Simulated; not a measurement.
## CH₄BBrFN: nudged elastic band

CH₄BBrFN, computed with RKS PBE0/def2-SVP.

One setting was made poor on purpose. It belongs to a series of runs on one base structure; here: band between the two ends. Figures and captions count atoms from 1; the log counts them from 0 in places.

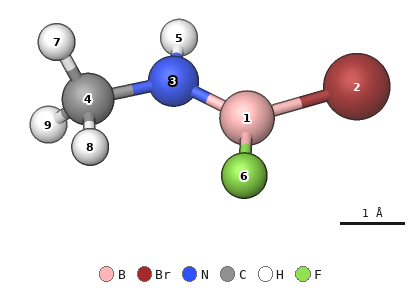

Figure 1. The structure as given in the input (ball-and-stick view, seen at a tilt; atoms are numbered from 1 in the order of the input). Bond lengths as drawn: B–Br 1.93 Å, B–F 1.33 Å, B–N 1.39 Å, C–H 1.10 Å, C–N 1.44 Å and H–N 1.01 Å.

### Summary

```json
{"quantity": "outcome", "value": "converged"}
{"quantity": "highest image above the start", "value": "3.054 eV"}
{"quantity": "highest image above the end", "value": "0.383 eV"}
{"quantity": "hardware", "value": "2 threads of Arm Neoverse V1, 24 GiB of memory available, shared host"}
{"quantity": "wall time", "value": "66 s (CPU time 2.1 min)"}
{"quantity": "peak memory", "value": "0.26 GiB"}
```

### Remarks

A deliberately poor setting: few images. Whether the highest image is a saddle point, and of what order, was not checked.

### Input file
```yaml
crystal:
  periodic: [false, false, false]
  atoms:
    - { symbol: B, position_ang: [0.014516, -1.305411, -0.247494] }
    - { symbol: Br, position_ang: [1.071776, -2.658545, -1.135204] }
    - { symbol: "N", position_ang: [0.423411, 0.022317, -0.252722] }
    - { symbol: C, position_ang: [-0.274077, 1.121628, 0.371088] }
    - { symbol: H, position_ang: [1.283818, 0.258097, -0.730854] }
    - { symbol: F, position_ang: [-1.105157, -1.683141, 0.361954] }
    - { symbol: H, position_ang: [0.342178, 1.611041, 1.143392] }
    - { symbol: H, position_ang: [-1.185661, 0.746328, 0.854273] }
    - { symbol: H, position_ang: [-0.570806, 1.887684, -0.364333] }
basis:
  gaussian: { orbitals: def2-SVP }
hamiltonian:
  xc: pbe0
neb:
  order_check: false
  images: 1
  f_tol: 0.03
  max_iterations: 60
  climbing: true
  final_atoms:
    - { symbol: B, position_ang: [-0.96463493, -1.35659221, 0.35068488] }
    - { symbol: Br, position_ang: [2.29392013, -0.9645225, -1.59102607] }
    - { symbol: "N", position_ang: [-0.5236432, -0.19334116, 0.28857541] }
    - { symbol: C, position_ang: [-0.19728868, 1.17716305, 0.33356791] }
    - { symbol: H, position_ang: [1.09137983, -0.78553864, -0.81166652] }
    - { symbol: F, position_ang: [-1.38889762, -2.57728869, 0.39253455] }
    - { symbol: H, position_ang: [0.76822528, 1.34393318, 0.83977093] }
    - { symbol: H, position_ang: [-0.96443879, 1.75221096, 0.87763656] }
    - { symbol: H, position_ang: [-0.11462402, 1.60397402, -0.67997765] }
  initial_path:
    images:
      - { positions_ang: [[0.014516, -1.305411, -0.247494], [1.071776, -2.658545, -1.135204], [0.423411, 0.022317, -0.252722], [-0.274077, 1.121628, 0.371088], [1.283818, 0.258097, -0.730854], [-1.105157, -1.683141, 0.361954], [0.342178, 1.611041, 1.143392], [-1.185661, 0.746328, 0.854273], [-0.570806, 1.887684, -0.364333]] }
      - { positions_ang: [[-0.2761575, -1.32423889, -0.05535968], [1.52910403, -2.16267511, -1.35769056], [0.15715166, -0.05760741, -0.08136443], [-0.278312, 1.22548724, 0.3933204], [1.25268401, -0.26151509, -0.81148721], [-1.21701659, -2.10316474, 0.37256816], [0.47062147, 1.64691948, 1.06659413], [-1.22642132, 1.1338219, 0.92554112], [-0.41165577, 1.90297062, -0.45202193]] }
      - { positions_ang: [[-0.96463493, -1.35659221, 0.35068488], [2.29392013, -0.9645225, -1.59102607], [-0.5236432, -0.19334116, 0.28857541], [-0.19728868, 1.17716305, 0.33356791], [1.09137983, -0.78553864, -0.81166652], [-1.38889762, -2.57728869, 0.39253455], [0.76822528, 1.34393318, 0.83977093], [-0.96443879, 1.75221096, 0.87763656], [-0.11462402, 1.60397402, -0.67997765]] }
```

Run as:
```bash
dft run input.yaml --threads 2 --pin off --max-ram 3072MiB --backend cpu --events-out ev --progress --plain --runs-dir out
```

### Log
```
Engine: dft, aarch64-unknown-linux-gnu
Functional definition: PBE0
  parameter a = 0.25
  parameter kappa = 0.804
  parameter beta = 0.06672455060314922
  exchange = (1 - a)*pbe_x(kappa = kappa, mu = beta*pi^2/3) + a*exact_x
  correlation = pbe_c(beta = beta)
1180 factors; integrals over basis functions are off by at most 2.9e-4 eV
mean field evaluation 1: about -76002.9955 eV, gradient 4.9e1 eV
mean field evaluation 2: about -75998.6402 eV, gradient 6.6e1 eV
mean field evaluation 4: about -76007.9961 eV, gradient 2.8e0 eV
mean field evaluation 8: about -76008.0627 eV, gradient 1.3e-1 eV
mean field evaluation 16: about -76008.0628 eV, gradient 6.0e-5 eV
mean field -76008.06278061 eV, -2793.2447870721 hartree, gradient 6.0e-5 eV, S^2 0.000000; 0 other end points of the search recorded, 0 dependent functions left out
the calculation of the forces begins
reference -76008.06280567 eV, -2793.2447879929 hartree; 33, 33 occupied and 75, 75 virtual orbitals, 1180 factors
1182 factors; integrals over basis functions are off by at most 9.5e-4 eV
mean field evaluation 32: about -76005.3922 eV, gradient 6.5e-5 eV
mean field -76005.39224363 eV, -2793.1466466483 hartree, gradient 6.5e-5 eV, S^2 0.000000; 0 other end points of the search recorded, 0 dependent functions left out
[... from here on the field's lines of each further geometry are left out, up to the last ...]
NEB iter   1: max|band force component| = 4.154e0 eV/Å  barrier→ = 2.6705 eV  barrier← = 0.0000 eV  Δτ_max = 0.2000 Å  (78 SCF iters)
NEB iter   2: max|band force component| = 3.571e0 eV/Å  barrier→ = 2.8078 eV  barrier← = 0.1373 eV  Δτ_max = 0.2000 Å  (31 SCF iters)
NEB iter   3: max|band force component| = 2.424e0 eV/Å  barrier→ = 2.6705 eV  barrier← = 0.0000 eV  Δτ_max = 0.1987 Å  (30 SCF iters)
NEB iter   4: max|band force component| = 9.542e-1 eV/Å  barrier→ = 2.6705 eV  barrier← = 0.0000 eV  Δτ_max = 0.1120 Å  (31 SCF iters)
NEB iter   5: max|band force component| = 9.825e-1 eV/Å  barrier→ = 2.6705 eV  barrier← = 0.0000 eV  Δτ_max = 0.0564 Å  (30 SCF iters)
NEB iter   6: max|band force component| = 5.740e-1 eV/Å  barrier→ = 2.6705 eV  barrier← = 0.0000 eV  Δτ_max = 0.0556 Å  (30 SCF iters)
NEB iter   7: max|band force component| = 6.047e-1 eV/Å  barrier→ = 2.6705 eV  barrier← = 0.0000 eV  Δτ_max = 0.0279 Å  (30 SCF iters)
NEB iter   8: max|band force component| = 1.538e0 eV/Å  barrier→ = 1.7743 eV  barrier← = -0.8963 eV  CI = image 1  Δτ_max = 0.0560 Å  (31 SCF iters)
NEB iter   9: max|band force component| = 1.604e0 eV/Å  barrier→ = 1.7197 eV  barrier← = -0.9509 eV  CI = image 1  Δτ_max = 0.1110 Å  (31 SCF iters)
NEB iter  10: max|band force component| = 2.651e0 eV/Å  barrier→ = 2.0481 eV  barrier← = -0.6224 eV  CI = image 1  Δτ_max = 0.2000 Å  (29 SCF iters)
NEB iter  11: max|band force component| = 3.703e0 eV/Å  barrier→ = 3.4173 eV  barrier← = 0.7468 eV  CI = image 1  Δτ_max = 0.0991 Å  (36 SCF iters)
NEB iter  12: max|band force component| = 2.232e0 eV/Å  barrier→ = 3.2896 eV  barrier← = 0.6191 eV  CI = image 1  Δτ_max = 0.1959 Å  (31 SCF iters)
NEB iter  13: max|band force component| = 1.104e0 eV/Å  barrier→ = 3.1644 eV  barrier← = 0.4938 eV  CI = image 1  Δτ_max = 0.0724 Å  (36 SCF iters)
NEB iter  14: max|band force component| = 5.115e-1 eV/Å  barrier→ = 3.0636 eV  barrier← = 0.3930 eV  CI = image 1  Δτ_max = 0.0378 Å  (31 SCF iters)
NEB iter  15: max|band force component| = 4.860e-1 eV/Å  barrier→ = 3.0597 eV  barrier← = 0.3891 eV  CI = image 1  Δτ_max = 0.0184 Å  (30 SCF iters)
NEB iter  16: max|band force component| = 3.666e-1 eV/Å  barrier→ = 3.0565 eV  barrier← = 0.3860 eV  CI = image 1  Δτ_max = 0.0142 Å  (32 SCF iters)
NEB iter  17: max|band force component| = 7.692e-2 eV/Å  barrier→ = 3.0546 eV  barrier← = 0.3841 eV  CI = image 1  Δτ_max = 0.0070 Å  (30 SCF iters)
NEB iter  18: max|band force component| = 4.655e-2 eV/Å  barrier→ = 3.0544 eV  barrier← = 0.3838 eV  CI = image 1  Δτ_max = 0.0087 Å  (25 SCF iters)
NEB iter  19: max|band force component| = 5.227e-2 eV/Å  barrier→ = 3.0541 eV  barrier← = 0.3835 eV  CI = image 1  Δτ_max = 0.0043 Å  (25 SCF iters)
NEB iter  20: max|band force component| = 4.131e-2 eV/Å  barrier→ = 3.0540 eV  barrier← = 0.3834 eV  CI = image 1  Δτ_max = 0.0087 Å  (24 SCF iters)
the calculation of the forces begins
reference -76005.00900827 eV, -2793.1325630086 hartree; 33, 33 occupied and 75, 75 virtual orbitals, 1182 factors
1182 factors; integrals over basis functions are off by at most 5.5e-4 eV
mean field evaluation 192: about -76004.5684 eV, gradient 1.3e1 eV
mean field -76005.00898100 eV, -2793.1325620062 hartree, gradient 8.8e-6 eV, S^2 0.000000; 1 other end points of the search recorded, 0 dependent functions left out
the calculation of the forces begins
reference -76005.00900827 eV, -2793.1325630086 hartree; 33, 33 occupied and 75, 75 virtual orbitals, 1182 factors
NEB iter  21: max|band force component| = 1.410e-2 eV/Å  barrier→ = 3.0538 eV  barrier← = 0.3833 eV  CI = image 1  Δτ_max = 0.0000 Å  (54 SCF iters)
```

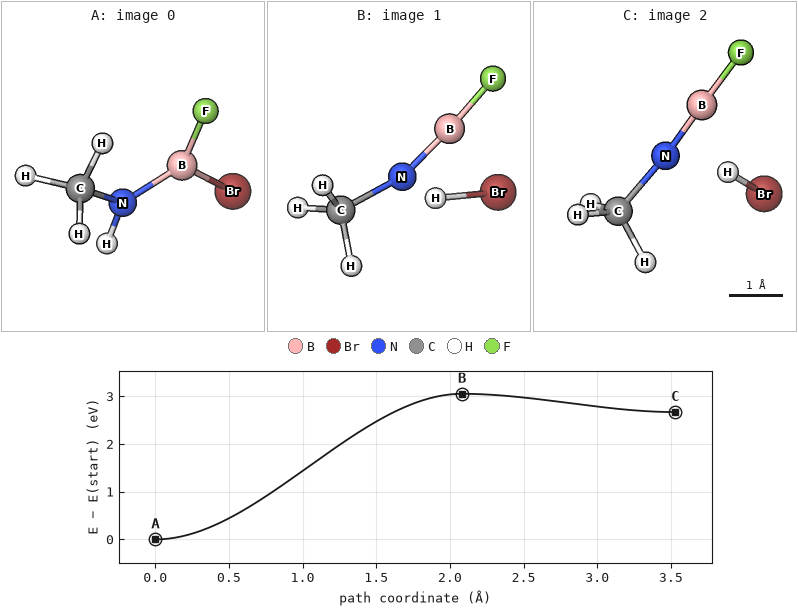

Figure 2. Images of the last band (counted from 0; ball-and-stick, seen at a tilt) above the energy along the path; the line is a cubic interpolation that uses the forces. The highest image is number 1, 3.054 eV above the start and 0.383 eV above the end (the climbing image); the end lies 2.671 eV above the start. The path is 3.53 Å long. The band converged in 21 iterations.

```
Total energy: -76005.00900827 eV, -2793.1325630086 hartree
Atom 0 at    -0.527895    -1.308882     0.092805 Å, force     0.000012     0.012036     0.001253 eV/Å
Atom 1 at     1.797380    -1.804946    -1.427372 Å, force     0.000148    -0.000442    -0.000167 eV/Å
Atom 2 at    -0.093951    -0.101509     0.039259 Å, force     0.003924     0.008164     0.000323 eV/Å
Atom 3 at    -0.240553     1.279585     0.375277 Å, force    -0.005076    -0.014240     0.000058 eV/Å
Atom 4 at     0.957587    -0.586950    -0.694136 Å, force     0.005912    -0.000167    -0.003498 eV/Å
Atom 5 at    -1.074426    -2.456885     0.225932 Å, force    -0.005994    -0.010097     0.001897 eV/Å
Atom 6 at     0.621779     1.623559     0.966850 Å, force     0.003007     0.001718     0.001852 eV/Å
Atom 7 at    -1.154412     1.462999     0.959162 Å, force    -0.001616     0.000464     0.001308 eV/Å
Atom 8 at    -0.285511     1.893027    -0.537677 Å, force    -0.000318     0.002564    -0.003026 eV/Å
Dipole moment:    -0.667210     0.605263     0.518639 e Å
this run last wrote the band of iteration 21 to [file]
```

### The last band as extended XYZ (Å, eV, eV/Å)
```
9
Properties=species:S:1:pos:R:3:forces:R:3 image=0 energy=-76008.06278
B     0.0145   -1.3054   -0.2475   -0.0072  -0.0159   0.0015
Br    1.0718   -2.6585   -1.1352    0.0006   0.0013  -0.0002
N     0.4234    0.0223   -0.2527   -0.0085   0.0012   0.0047
C    -0.2741    1.1216    0.3711   -0.0103  -0.0095   0.0061
H     1.2838    0.2581   -0.7309    0.0082  -0.0008  -0.0052
F    -1.1052   -1.6831    0.3620    0.0147   0.0139  -0.0064
H     0.3422    1.6110    1.1434    0.0011  -0.0001   0.0015
H    -1.1857    0.7463    0.8543    0.0019   0.0105   0.0006
H    -0.5708    1.8877   -0.3643   -0.0005  -0.0004  -0.0025
9
Properties=species:S:1:pos:R:3:forces:R:3 image=1 energy=-76005.00898
B    -0.5279   -1.3089    0.0928    0.0000   0.0120   0.0013
Br    1.7974   -1.8049   -1.4274    0.0001  -0.0004  -0.0002
N    -0.0940   -0.1015    0.0393    0.0039   0.0082   0.0003
C    -0.2406    1.2796    0.3753   -0.0051  -0.0142   0.0001
H     0.9576   -0.5869   -0.6941    0.0059  -0.0002  -0.0035
F    -1.0744   -2.4569    0.2259   -0.0060  -0.0101   0.0019
H     0.6218    1.6236    0.9668    0.0030   0.0017   0.0019
H    -1.1544    1.4630    0.9592   -0.0016   0.0005   0.0013
H    -0.2855    1.8930   -0.5377   -0.0003   0.0026  -0.0030
9
Properties=species:S:1:pos:R:3:forces:R:3 image=2 energy=-76005.39224
B    -0.9646   -1.3566    0.3507   -0.0191   0.0062   0.0132
Br    2.2939   -0.9645   -1.5910    0.0009  -0.0018  -0.0009
N    -0.5236   -0.1933    0.2886    0.0146   0.0134  -0.0062
C    -0.1973    1.1772    0.3336   -0.0030  -0.0215  -0.0021
H     1.0914   -0.7855   -0.8117   -0.0009   0.0028   0.0010
F    -1.3889   -2.5773    0.3925    0.0133   0.0105  -0.0065
H     0.7682    1.3439    0.8398   -0.0056  -0.0025  -0.0047
H    -0.9644    1.7522    0.8776   -0.0011  -0.0031  -0.0001
H    -0.1146    1.6040   -0.6800    0.0009  -0.0041   0.0063
```
